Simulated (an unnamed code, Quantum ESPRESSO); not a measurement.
# Thickness dependence of honeycomb InSb, part 6 of 8

Aim: screening, gap and ionisation potential of honeycomb InSb against the number of layers.

Quantum ESPRESSO 7.5; plane-wave DFT, PBEsol, GBRV ultrasoft pseudopotentials; geometry by the unnamed code with PAW datasets.

So far. Step 13 (Electrostatic potential, 2 layers): The slope in the vacuum is 0.100 eV/Å for an applied 0.10 V/Å, as it should be. Step 14 (Bands along a path, 2 layers: no field): By band count these two levels touch or overlap: there is no gap, and they are no band edges.

## Step 16: Relaxation with the unnamed code, 3 layers

Level of this step: plane-wave DFT, PBE-D3(BJ), unnamed-code PAW (unnamed code).

System of this step: honeycomb InSb, 3 layers, AA' stacking. The cell holds 6 atoms: 3 Sb and 3 In. Cell: a = 4.650 Å, b = 4.650 Å, c = 25.850 Å, α = 90.0°, β = 90.0°, γ = 120.0°. It derives from InSb. Vacuum lies along c.

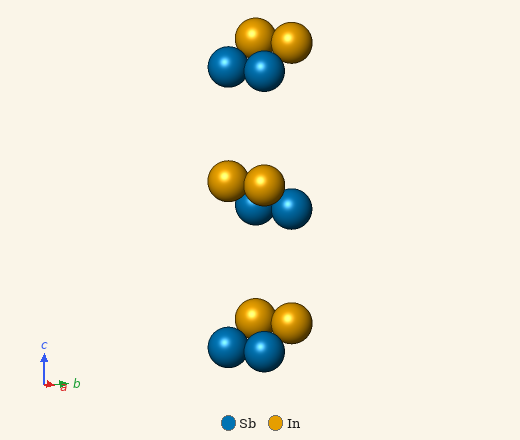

The cell of this step (antimony blue, indium orange). 2×1×1 cells are drawn.

File input.yaml:

```yaml
crystal:
  lattice:
    - [4.65, 0.0, 0.0]
    - [-2.325, 4.0270181276, 0.0]
    - [0.0, 0.0, 25.85]
  atoms:
    - { symbol: Sb, position: [0.6666666667, 0.3333333333, 0.3288201161] }
    - { symbol: In, position: [0.3333333333, 0.6666666667, 0.3578336557] }
    - { symbol: Sb, position: [0.3333333333, 0.6666666667, 0.4854932302] }
    - { symbol: In, position: [0.6666666667, 0.3333333333, 0.5145067698] }
    - { symbol: Sb, position: [0.6666666667, 0.3333333333, 0.6421663443] }
    - { symbol: In, position: [0.3333333333, 0.6666666667, 0.6711798839] }
kpoints:
  mp_grid: { grid: [6, 6, 1] }
hamiltonian:
  xc: pbe
  dispersion: d3bj
scf:
  occupations: { method: fermi_dirac, width: 0.05 }
  convergence: { dr2_threshold: 1.0e-08 }
efield:
  axis: 3
  dipole_correction: true
  ramp_position: 0.97
  ramp_width: 0.04
relax:
  f_tol: 0.01
  cell: { fix: [c, alpha, beta] }
output:
  write_potential: true
  write_density: true
  volumetric_format: npy
```

On the command line:

```sh
> dft run input.yaml --threads 4 --pin off --max-ram 8192MiB --backend cpu --events-out ev --progress --plain --runs-dir out
```

Numbers of over 12 decimals in the logs are rounded to 6 here.

The log of the run:

```text
[...]
Crystal: 6 atoms, lattice volume = 484.058 Å³
Basis set: ecut = 420 eV, 9477 PW (Γ), exchange–correlation on 64×64×360 points (8 copies of the dense FFT grid, shifted against one another)
Bands: 51, of which v1, the nominal top of the filled ones, is band 42 counted from 1 (41 counted from 0)
Symmetry: 6 space group operations
[...]
k-points: 7 of 36 (time reversal used)
[...]
SCF iter   1: F=—  HF=-36247.551435 eV  |F-HF|=—  |Δ(HF+E_count)|=         —  Δρ=2.88e-3  dr2=1.58e0  ethr=1.77e-3  p=0.121 e·Å  D=4.53e-2 V/Å  ΔV_dip=-1.17 eV  dr2_dipole=9.70e-1  V_vac-E_F(+/−)=3.94/5.11 eV  ⟨swp⟩=7.6  Hψ=1514  notcnv=0  defer=7
[...]
SCF iter  11: F=-36247.448027 eV  HF=-36247.448027 eV  |F-HF|=4.05e-9  |Δ(HF+E_count)|=   2.35e-8  Δρ=7.63e-7  dr2=4.33e-9  ethr=1.19e-11  p=0.190 e·Å  D=7.10e-2 V/Å  ΔV_dip=-1.83 eV  dr2_dipole=2.62e-10  V_vac-E_F(+/−)=3.39/5.23 eV  ⟨swp⟩=9.9  Hψ=2436  notcnv=0
SCF 1 converged in 11 iterations: F = -36247.448027 eV  dr2 = 4.33e-9
[...]
relax step   1: F+E_penalty+E_count = -36247.44802707 eV  Δ(F+E_penalty+E_count) = +0.000e0 eV  max|allowed force component| = 7.096e-1 eV/Å  Δτ_max = 0.0000 Å  P = -0.036 GPa  Ω = 484.058 Å³  fix = [c, alpha, beta]  reactions: c -0.818 GPa  (11 SCF iters, accepted)
Crystal: 6 atoms, lattice volume = 484.161 Å³
[...]
SCF iter   9: F=-36247.640315 eV  HF=-36247.640315 eV  |F-HF|=9.02e-10  |Δ(HF+E_count)|=   2.60e-8  Δρ=4.20e-7  dr2=2.02e-9  ethr=1.19e-11  p=0.196 e·Å  D=7.34e-2 V/Å  ΔV_dip=-1.90 eV  dr2_dipole=2.42e-10  V_vac-E_F(+/−)=3.38/5.28 eV  ⟨swp⟩=9.0  Hψ=2294  notcnv=0
SCF 2 converged in 9 iterations: F = -36247.640315 eV  dr2 = 2.02e-9
[...]
relax step   2: F+E_penalty+E_count = -36247.64031542 eV  Δ(F+E_penalty+E_count) = -1.923e-1 eV  max|allowed force component| = 2.506e-1 eV/Å  Δτ_max = 0.1946 Å  P = -0.350 GPa  Ω = 484.161 Å³  energy of the carried Pulay correction = -8.972e-6 eV  fix = [c, alpha, beta]  reactions: c -0.659 GPa  (9 SCF iters, accepted)
Crystal: 6 atoms, lattice volume = 479.347 Å³
Basis set: ecut = 420 eV, 9393 PW (Γ), exchange–correlation on 64×64×360 points (8 copies of the dense FFT grid, shifted against one another)
[...]
SCF iter  10: F=-36247.675352 eV  HF=-36247.675352 eV  |F-HF|=5.54e-9  |Δ(HF+E_count)|=   3.43e-8  Δρ=6.34e-7  dr2=2.91e-9  ethr=1.19e-11  p=0.191 e·Å  D=7.19e-2 V/Å  ΔV_dip=-1.86 eV  dr2_dipole=5.28e-14  V_vac-E_F(+/−)=3.40/5.26 eV  ⟨swp⟩=9.7  Hψ=2345  notcnv=0
SCF 3 converged in 10 iterations: F = -36247.675352 eV  dr2 = 2.91e-9
relax step   3: F+E_penalty+E_count = -36247.67535223 eV  Δ(F+E_penalty+E_count) = -3.504e-2 eV  max|allowed force component| = 2.234e-1 eV/Å  Δτ_max = 0.1996 Å  P = +0.078 GPa  Ω = 479.347 Å³  energy of the carried Pulay correction = +4.093e-4 eV  fix = [c, alpha, beta]  reactions: c +0.303 GPa  (10 SCF iters, accepted)
[... from here on, the SCF cycles and remarks between the steps are left out ...]
relax step   4: F+E_penalty+E_count = -36247.68142585 eV  Δ(F+E_penalty+E_count) = -6.074e-3 eV  max|allowed force component| = 1.494e-1 eV/Å  Δτ_max = 0.0819 Å  P = +0.106 GPa  Ω = 475.215 Å³  energy of the carried Pulay correction = +7.716e-4 eV  fix = [c, alpha, beta]  reactions: c -0.096 GPa  (9 SCF iters, accepted)
relax step   5: F+E_penalty+E_count = -36247.68605187 eV  Δ(F+E_penalty+E_count) = -4.626e-3 eV  max|allowed force component| = 2.409e-2 eV/Å  Δτ_max = 0.0328 Å  P = -0.003 GPa  Ω = 479.338 Å³  energy of the carried Pulay correction = +4.101e-4 eV  fix = [c, alpha, beta]  reactions: c -0.030 GPa  (8 SCF iters, accepted)
relax step   6: F+E_penalty+E_count = -36247.68632048 eV  Δ(F+E_penalty+E_count) = -2.686e-4 eV  max|allowed force component| = 1.680e-2 eV/Å  Δτ_max = 0.0119 Å  P = -0.002 GPa  Ω = 480.265 Å³  energy of the carried Pulay correction = +3.292e-4 eV  fix = [c, alpha, beta]  reactions: c -0.016 GPa  (7 SCF iters, accepted)
relax step   7: F+E_penalty+E_count = -36247.68724526 eV  Δ(F+E_penalty+E_count) = -9.248e-4 eV  max|allowed force component| = 7.179e-2 eV/Å  Δτ_max = 0.0487 Å  P = +0.000 GPa  Ω = 484.184 Å³  energy of the carried Pulay correction = -1.094e-5 eV  fix = [c, alpha, beta]  reactions: c +0.012 GPa  (8 SCF iters, accepted)
relax step   8: F+E_penalty+E_count = -36247.65819033 eV  Δ(F+E_penalty+E_count) = +2.905e-2 eV  max|allowed force component| = 1.282e-1 eV/Å  Δτ_max = 0.1951 Å  P = -0.072 GPa  Ω = 499.447 Å³  energy of the carried Pulay correction = -1.310e-3 eV  fix = [c, alpha, beta]  (9 SCF iters, rejected (line search))
relax step   9: F+E_penalty+E_count = -36247.68673174 eV  Δ(F+E_penalty+E_count) = +5.135e-4 eV  max|allowed force component| = 7.297e-2 eV/Å  Δτ_max = 0.0530 Å  P = -0.025 GPa  Ω = 487.757 Å³  energy of the carried Pulay correction = -3.187e-4 eV  fix = [c, alpha, beta]  (9 SCF iters, rejected (line search))
relax step  10: F+E_penalty+E_count = -36247.68817466 eV  Δ(F+E_penalty+E_count) = -9.294e-4 eV  max|allowed force component| = 1.265e-2 eV/Å  Δτ_max = 0.0265 Å  P = +0.003 GPa  Ω = 485.832 Å³  energy of the carried Pulay correction = -1.532e-4 eV  fix = [c, alpha, beta]  reactions: c +0.001 GPa  (7 SCF iters, accepted)
relax step  11: F+E_penalty+E_count = -36247.68819718 eV  Δ(F+E_penalty+E_count) = -2.251e-5 eV  max|allowed force component| = 2.912e-3 eV/Å  Δτ_max = 0.0035 Å  P = -0.003 GPa  Ω = 485.839 Å³  energy of the carried Pulay correction = -1.537e-4 eV  fix = [c, alpha, beta]  reactions: c -0.005 GPa  (5 SCF iters, accepted)
[...]
SCF iter   3: F=-36247.688333 eV  HF=-36247.688333 eV  |F-HF|=1.46e-10  |Δ(HF+E_count)|=   1.20e-8  Δρ=6.13e-7  dr2=1.44e-9  ethr=1.19e-11  p=0.194 e·Å  D=7.23e-2 V/Å  ΔV_dip=-1.87 eV  dr2_dipole=1.53e-11  V_vac-E_F(+/−)=3.37/5.24 eV  ⟨swp⟩=11.3  Hψ=2704  notcnv=0
SCF 12 converged in 3 iterations: F = -36247.688333 eV  dr2 = 1.44e-9
relax step  12: F+E_penalty+E_count = -36247.68833293 eV  Δ(F+E_penalty+E_count) = -1.357e-4 eV  max|allowed force component| = 2.917e-3 eV/Å  Δτ_max = 0.0000 Å  P = -0.003 GPa  Ω = 485.839 Å³  fix = [c, alpha, beta]  reactions: c -0.006 GPa  stress off target by 1.53e-3 GPa on what of the cell is left free  SCF on the basis re-selected at this cell (its energy is not comparable with the rows above)  (3 SCF iters)
[...]
SCF converged after 3 iterations
Free energy (F): -36247.688333 eV
[...]
Internal energy: -36247.663151 eV  (E = F + TS)
E sigma→0 (E₀):  -36247.675742 eV
Entropy (-TS):   -0.025182 eV (-4.197 meV/atom)
Fermi energy:    0.599330 eV
Dipole field:    D = 0.072285 V/Å  (p = 0.194080 e·Å, saw-weighted, corrected)
Work function:   Φ+ = 3.3669 eV   Φ− = 5.2355 eV
[...]
--- Forces (eV/Å), atoms counted from 1 ---
  atom   1  Sb    -0.00000000     0.00000000    -0.00004153
  atom   2  In     0.00000000    -0.00000000     0.00028302
  atom   3  Sb     0.00000000    -0.00000000     0.00291681
  atom   4  In     0.00000000     0.00000000    -0.00174769
  atom   5  Sb     0.00000000     0.00000000    -0.00223892
  atom   6  In     0.00000000    -0.00000000     0.00082766
  max |Σ_I F_I| component: 6.56e-7 eV/Å
--- Stress (GPa, compression-positive) ---
       -0.001532       0.000000       0.000000
       -0.000000      -0.001532      -0.000000
        0.000000      -0.000000      -0.005853
  P = ⅓ Tr σ = -0.0030 GPa (-0.030 kbar)
--- Band table (eV; the first three rows and the last of 7) ---
  k-point 0: bands = [... 38 lower, -0.0283, -0.0283, 0.3982, 0.8238, 0.8238, 1.1384, 1.5326, 2.1697, ... 5 higher]
  k-point 1: bands = [... 38 lower, -0.7133, -0.3781, 0.3224, 0.4773, 1.1469, 1.6454, 2.4243, 2.8028, ... 5 higher]
  k-point 2: bands = [... 38 lower, -1.0514, -0.9095, -0.0487, 0.3335, 0.6858, 1.6350, 2.2158, 2.6264, ... 5 higher]
  k-point 6: bands = [... 38 lower, -1.5364, -1.4584, -1.0620, 0.4066, 0.7881, 2.8767, 3.2723, 3.4335, ... 5 higher]
--- Relaxed structure (11 steps of the walk, 9 accepted, 1 SCFs on fresh bases) ---
[...]
cell:  # Å, volume = 485.8388 Å³
    - [4.658547, 0, 0]
    - [-2.329274, 4.034420, 0]
    - [0, 0, 25.85]
  atoms:
    - { symbol: Sb, position: [0.666667, 0.333333, 0.334379] }
    - { symbol: In, position: [0.333333, 0.666667, 0.371192] }
    - { symbol: Sb, position: [0.333333, 0.666667, 0.484347] }
    - { symbol: In, position: [0.666667, 0.333333, 0.517311] }
    - { symbol: Sb, position: [0.666667, 0.333333, 0.631236] }
    - { symbol: In, position: [0.333333, 0.666667, 0.661536] }
```

Wall time 42 s (4 threads of Arm Neoverse V2, shared host); peak memory 0.9 GiB.

The steps of the relaxation:

```
step  energy less that of the first step (eV)  largest force component (eV/Å)  pressure (GPa)  volume (Å³)
   1                                   0.0000                          0.7096           -0.04       484.06
   2                                  -0.1923                          0.2506           -0.35       484.16
   3                                  -0.2273                          0.2234            0.08       479.35
   4                                  -0.2334                          0.1494            0.11       475.22
   5                                  -0.2380                          0.0241            0.00       479.34
   6                                  -0.2383                          0.0168            0.00       480.27
   7                                  -0.2392                          0.0718            0.00       484.18
   8                                  -0.2102                          0.1282           -0.07       499.45
   9                                  -0.2387                          0.0730           -0.02       487.76
  10                                  -0.2401                          0.0126            0.00       485.83
  11                                  -0.2402                          0.0029            0.00       485.84
 12*                                  -0.2403                          0.0029            0.00       485.84
```

Relaxation steps marked * repeat the geometry before them on a plane-wave basis chosen anew for their cell, so energy and pressure can jump there. Relaxation steps 8, 9 were tried and not accepted.

Forces are held to the 6 operations that the run works with; a distortion that breaks them can't arise in this run.

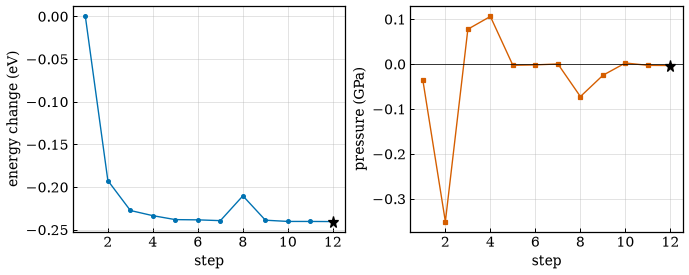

Energy and pressure along the relaxation. Stars mark steps on a basis chosen anew.

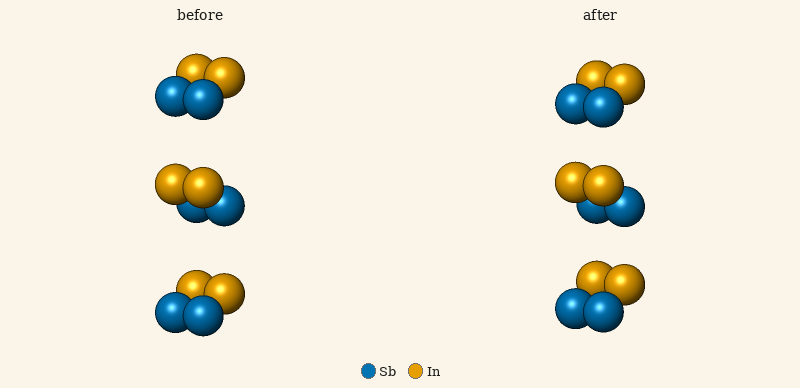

The structure before and after the relaxation, drawn at the same scale.

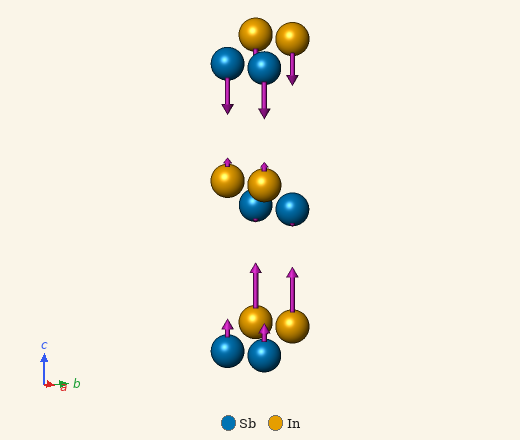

Displacements in the relaxation, exaggerated, measured against the changing cell; the longest in the cell stands for 0.35 Å. 2×1×1 cells are drawn.

```
cell as run  before  after  change
      a (Å)   4.650  4.659  +0.2 %
      b (Å)   4.650  4.659  +0.2 %
```

The atoms that moved most (Å, along periodic axes as changes of fractional coordinates times the final cell, across vacuum about the mean position):

```
atom     dx     dy      dz  length
 In2  0.000  0.000   0.345   0.345
 Sb5  0.000  0.000  -0.283   0.283
 In6  0.000  0.000  -0.249   0.249
 Sb1  0.000  0.000   0.144   0.144
 In4  0.000  0.000   0.072   0.072
 Sb3  0.000  0.000  -0.030   0.030
```

The relaxed structure:

```xyz
6
Lattice="4.6585 0.0000 0.0000 -2.3293 4.0344 0.0000 0.0000 0.0000 25.8500" Properties=species:S:1:pos:R:3
Sb    2.3293    1.3448    8.6437
In    0.0000    2.6896    9.5953
Sb    0.0000    2.6896   12.5204
In    2.3293    1.3448   13.3725
Sb    2.3293    1.3448   16.3174
In    0.0000    2.6896   17.1007
```

This step gave:

| Item | Value |
| --- | --- |
| free energy | -36247.6883 eV |
| energy at zero smearing | -36247.6757 eV |
| smearing term TS | 0.02518 eV |
| Fermi energy | 0.5993 eV |
| work function of the upper face | 3.367 eV |
| work function of the lower face | 5.236 eV |
| dipole along the normal | 0.1941 e·Å |

## Step 17: Self-consistent run, 3 layers: no field

Level of this step: plane-wave DFT, PBEsol, GBRV ultrasoft pseudopotentials (Quantum ESPRESSO 7.5).

File n3.f0.in:

```
&control
  prefix = 'n3.f0'
  outdir = './out'
  pseudo_dir = './pseudo'
  calculation = 'scf'
  tprnfor = .true.
  tefield = .true.
  dipfield = .true.
/
&system
  ibrav = 0
  nat = 6
  ntyp = 2
  ecutwfc = 40
  ecutrho = 200
  occupations = 'smearing'
  smearing = 'fd'
  degauss = 0.004
  edir = 3
  emaxpos = 0.97
  eopreg = 0.04
  eamp = 0.0
  nbnd = 46
/
&electrons
  conv_thr = 1e-09
  mixing_beta = 0.4
  electron_maxstep = 120
  mixing_mode = 'plain'
/
ATOMIC_SPECIES
  Sb  121.7600  sb_pbesol_v1.4.uspp.F.UPF
  In  114.8180  in_pbesol_v1.4.uspp.F.UPF
CELL_PARAMETERS angstrom
  4.65854736215802 0.00000000000000 0.00000000000000
  -2.32927368107901 4.03442036036183 -0.00000000000000
  0.00000000000000 0.00000000000000 25.85000000000000
ATOMIC_POSITIONS crystal
  Sb  0.666666666667 0.333333333333 0.334378725850
  In  0.333333333333 0.666666666667 0.371191868907
  Sb  0.333333333333 0.666666666667 0.484347143751
  In  0.666666666667 0.333333333333 0.517310564437
  Sb  0.666666666667 0.333333333333 0.631235588947
  In  0.333333333333 0.666666666667 0.661536108108
K_POINTS automatic
  6 6 1 0 0 0
```

On the command line:

```sh
> OMP_NUM_THREADS=1 mpirun -n 4 pw.x -nk 2 -in n3.f0.in > n3.f0.out
```

The log of the run:

```text
[banner, memory and clock lines left out]
Program PWSCF v.7.5 starts
[...]
number of electrons       =        84.00
     number of Kohn-Sham states=           46
     kinetic-energy cutoff     =      40.0000  Ry
     charge density cutoff     =     200.0000  Ry
[...]
number of k points=    20  Fermi-Dirac smearing, width (Ry)=  0.0040
[...]
Dense  grid:   156591 G-vectors     FFT dimensions: (  40,  40, 225)
[...]
negative rho (up, down):  1.009E-03 0.000E+00
[...]
Starting wfcs are   54 randomized atomic wfcs
[...]
negative rho (up, down):  9.712E-05 0.000E+00
[...]
estimated scf accuracy    <     134.00535006 Ry
[...]
estimated scf accuracy    <    8388.49934863 Ry
[...]
estimated scf accuracy    <    1642.76990562 Ry
[...]
estimated scf accuracy    <      17.24020512 Ry
[...]
estimated scf accuracy    <      11.25455116 Ry
[...]
negative rho (up, down):  3.276E-03 0.000E+00
[...]
estimated scf accuracy    <       3.24112179 Ry
[...]
negative rho (up, down):  3.873E-02 0.000E+00
[...]
estimated scf accuracy    <       1.75835043 Ry
[...]
negative rho (up, down):  8.523E-02 0.000E+00
[...]
estimated scf accuracy    <       0.81897264 Ry
[...]
negative rho (up, down):  1.181E-01 0.000E+00
[...]
estimated scf accuracy    <       2.91978204 Ry
[...]
negative rho (up, down):  1.137E-01 0.000E+00
[...]
estimated scf accuracy    <      11.97188824 Ry
[...]
negative rho (up, down):  6.499E-02 0.000E+00
[...]
estimated scf accuracy    <       9.48887746 Ry
[...]
negative rho (up, down):  6.099E-02 0.000E+00
[...]
estimated scf accuracy    <       0.08532063 Ry
[...]
negative rho (up, down):  7.770E-02 0.000E+00
[...]
estimated scf accuracy    <       0.07194820 Ry
[...]
negative rho (up, down):  7.437E-02 0.000E+00
[...]
estimated scf accuracy    <       0.01749324 Ry
[...]
negative rho (up, down):  7.711E-02 0.000E+00
[...]
estimated scf accuracy    <       0.01867774 Ry
[...]
negative rho (up, down):  7.692E-02 0.000E+00
[...]
estimated scf accuracy    <       0.00919165 Ry
[...]
negative rho (up, down):  6.923E-02 0.000E+00
[...]
estimated scf accuracy    <       0.01295034 Ry
[...]
negative rho (up, down):  6.394E-02 0.000E+00
[...]
estimated scf accuracy    <       0.00697013 Ry
[...]
negative rho (up, down):  5.652E-03 0.000E+00
[...]
estimated scf accuracy    <       0.00582923 Ry
[...]
negative rho (up, down):  9.669E-04 0.000E+00
[...]
estimated scf accuracy    <       0.00069672 Ry
[...]
negative rho (up, down):  8.558E-04 0.000E+00
[...]
estimated scf accuracy    <       0.00001978 Ry
[...]
negative rho (up, down):  3.746E-04 0.000E+00
[...]
estimated scf accuracy    <       0.00003828 Ry
[...]
negative rho (up, down):  3.477E-04 0.000E+00
[...]
estimated scf accuracy    <       0.00000286 Ry
[...]
negative rho (up, down):  3.601E-04 0.000E+00
[...]
estimated scf accuracy    <       0.00000026 Ry
[...]
negative rho (up, down):  3.598E-04 0.000E+00
[...]
estimated scf accuracy    <       0.00000002 Ry
[...]
negative rho (up, down):  3.553E-04 0.000E+00
[...]
Total length         46.8954 bohr
[...]
estimated scf accuracy    <          6.2E-09 Ry
[...]
negative rho (up, down):  3.572E-04 0.000E+00
[...]
Computed dipole along edir(3) :
        Dipole                0.3568 Ry au,          0.9070 Debye
        Dipole field          0.0014 Ry au,
        Potential amp.       -0.1283 Ry
        Total length         46.8954 bohr
[...]
the Fermi energy is     0.5194 ev
!    total energy              =    -953.26162256 Ry
     estimated scf accuracy    <          5.5E-10 Ry
     smearing contrib. (-TS)   =      -0.00221418 Ry
     internal energy E=F+TS    =    -953.25940837 Ry
[...]
one-electron contribution =   -4068.00709837 Ry
     hartree contribution      =    2063.11445483 Ry
     xc contribution           =    -242.66133737 Ry
     ewald contribution        =    1294.29408448 Ry
     electric field correction =       0.00048806 Ry
     convergence has been achieved in  27 iterations
     negative rho (up, down):  3.572E-04 0.000E+00
[...]
Total force =     0.007388     Total SCF correction =     0.000132
[...]
```

This step gave:

- free energy: -12969.7851 eV
- energy at zero smearing: -12969.7700 eV
- Fermi energy: 0.5194 eV
- dipole along the normal: 0.1888 e·Å
- valence top, on the run's zero: 0.7392 eV
- conduction bottom, on the run's zero: 0.5547 eV

By band count these two levels touch or overlap: there is no gap, and they are no band edges.

## Step 18: Electrostatic potential, 3 layers

File n3.f0.pot.in:

```
&inputpp
  prefix = 'n3.f0'
  outdir = './out'
  filplot = 'n3.f0.pot.dat'
  plot_num = 11
/
```

On the command line:

```sh
> OMP_NUM_THREADS=1 mpirun -n 4 pp.x -in n3.f0.pot.in > n3.f0.pot.out
```

Numbers from this step:

| Quantity | Value |
| --- | --- |
| work function of the upper face | 3.465 eV |
| slope of the potential above | 1.70e-4 eV/Å |
| upper vacuum line continued to the top atoms, over the Fermi level | 3.464 eV |
| work function of the lower face | 5.283 eV |
| slope of the potential below | -7.90e-5 eV/Å |
| lower vacuum line continued to the bottom atoms, over the Fermi level | 5.282 eV |

(Continued in part 7 of 8.)

[Logs are printed without paths, hosts, clocks, repeated set-up lines and the standing remarks that a program may print on its own settings, such as how far it seeks lower states.]

[Hosts, paths, dates, database ids (printed as entryN), source tags and the programs' standing remarks are cut or masked in the printed files.]

[Maps of the electrostatic potential energy from the unnamed code leave out the sawtooth potential of an applied field or a dipole correction, so their vacuum need not be flat; planar profiles and work functions include it.]
